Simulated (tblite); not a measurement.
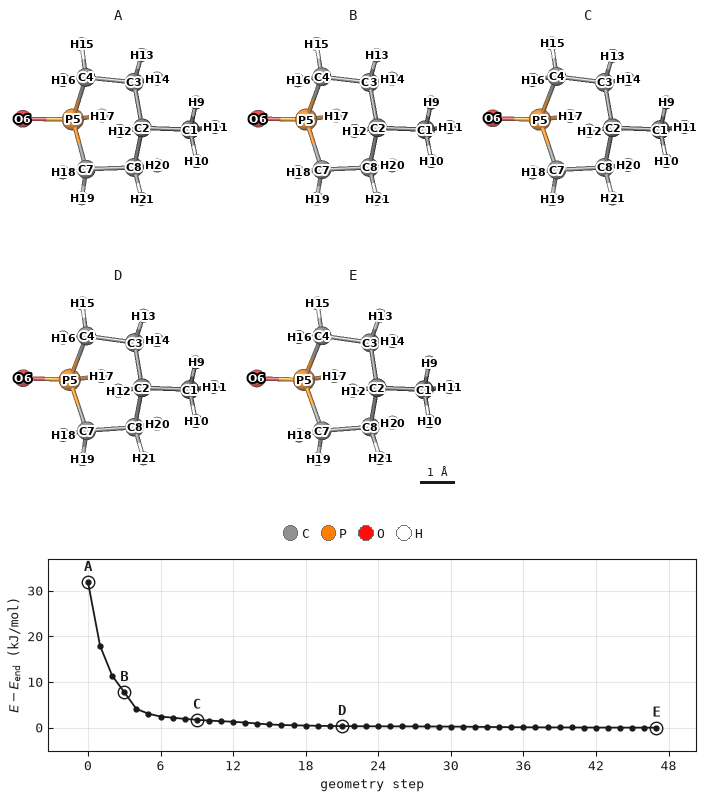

Frames of a relaxation of C6H13OP, marked on the history of the run. Style: ball-and-stick. Shown from a free direction.

Level of theory: GFN2-xTB geometry optimisation, gas phase in tblite 0.8.0. 

### Describe the path.

After 47 geometry steps the energy has fallen by 31.9 kJ/mol. H17 moves most after the best rigid fit: 0.17 Å. By element the largest moves are H 0.17 Å, P 0.16 Å, C 0.06 Å, O 0.05 Å. Some distances before and after: P5–O6 1.512 → 1.465 Å, C4–H16 1.075 → 1.095 Å, C2–C3 1.551 → 1.532 Å, C3–H13 1.109 → 1.093 Å. Bond angles that change, for instance: C4–P5–O6 108.3° → 115.7°, C4–P5–H17 110.6° → 103.3°, O6–P5–H17 118.8° → 114.2°. Cost: 0.28 s on 1 thread of Arm Neoverse V2 (shared host). From step 0 to 3: P5 moves most (0.07 Å), energy −24.1 kJ/mol. From step 3 to 9: H17 moves most (0.09 Å), energy −6.06 kJ/mol. From step 9 to 21: H atoms move most (0.08 Å), energy −1.38 kJ/mol. From step 21 to 47: O6 moves most (0.08 Å), energy −0.34 kJ/mol.

| step | E − E(0), kJ/mol |
| --- | --- |
| 0 | 0.00 |
| 1 | -13.97 |
| 2 | -20.51 |
| 3 | -24.13 |
| 4 | -27.80 |
| 5 | -28.86 |
| 6 | -29.48 |
| 7 | -29.72 |
| 8 | -29.99 |
| 9 | -30.19 |
| 10 | -30.37 |
| 12 | -30.62 |
| 14 | -31.01 |
| 16 | -31.33 |
| 18 | -31.45 |
| 20 | -31.55 |
| 22 | -31.60 |
| 24 | -31.62 |
| 26 | -31.63 |
| 28 | -31.65 |
| 29 | -31.67 |
| 31 | -31.70 |
| 33 | -31.76 |
| 35 | -31.80 |
| 37 | -31.84 |
| 39 | -31.86 |
| 41 | -31.88 |
| 43 | -31.89 |
| 45 | -31.91 |
| 47 | -31.91 |
